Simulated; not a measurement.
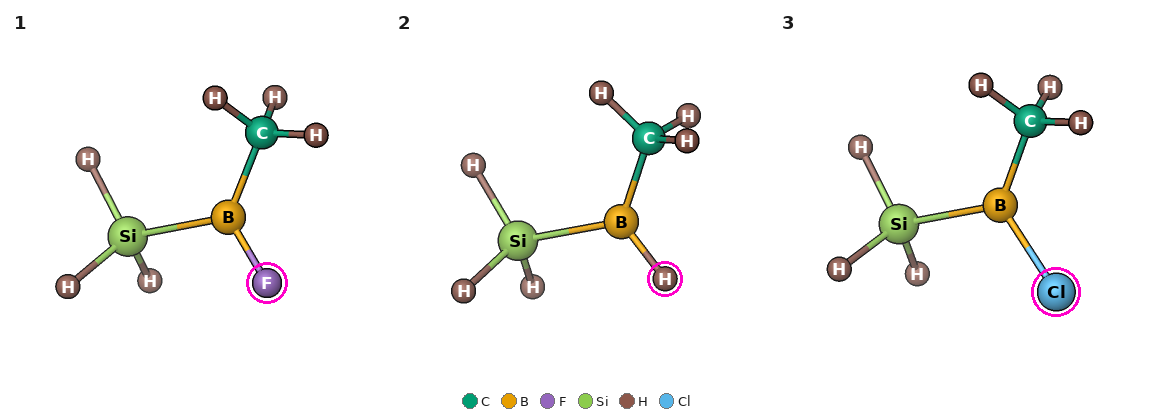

3 molecules with one skeleton, seen from the same side and at one scale; the atom that differs is circled. Charge 0, singlet. Computed geometries: PBE0-D4/def2-TZVP optimisations, one conformation each. Properties computed with an electronic-structure code.

One atom differs, called X below: F in panel 1, H in panel 2, Cl in panel 3. Their formulas are CH6BFSi (`CB(F)[SiH3]`), CH7BSi (`CB[SiH3]`), CH6BClSi (`CB([SiH3])Cl`).

### Rank them by the length of X–B, lowest first (PBE0-D4/def2-TZVP).

2 (H), 1 (F), 3 (Cl).

Give the values. With PBE0-D4/def2-TZVP: length of X–B (Å), angle X–B–Si (°). With ωB97M-V/def2-SVP: HOMO energy (Kohn–Sham orbital) (eV), HOMO–LUMO gap (eV). With B3LYP-D4/def2-TZVPP: dipole moment (D).

```csv
quantity,1 (F),2 (H),3 (Cl)
length of X–B (Å),1.332,1.201,1.759
angle X–B–Si (°),116.2,117.0,115.8
HOMO energy (Kohn–Sham orbital) (eV),−10.06,−10.04,−9.88
HOMO–LUMO gap (eV),11.05,10.33,10.31
dipole moment (D),1.33,1.20,1.32
```

Cost: 9 timed runs behind this (inputs of 10 atoms) needed 4.5 s to 4.2 min of wall time each (median 9.5 s), on 2 threads (processor not recorded). The program was a development build.
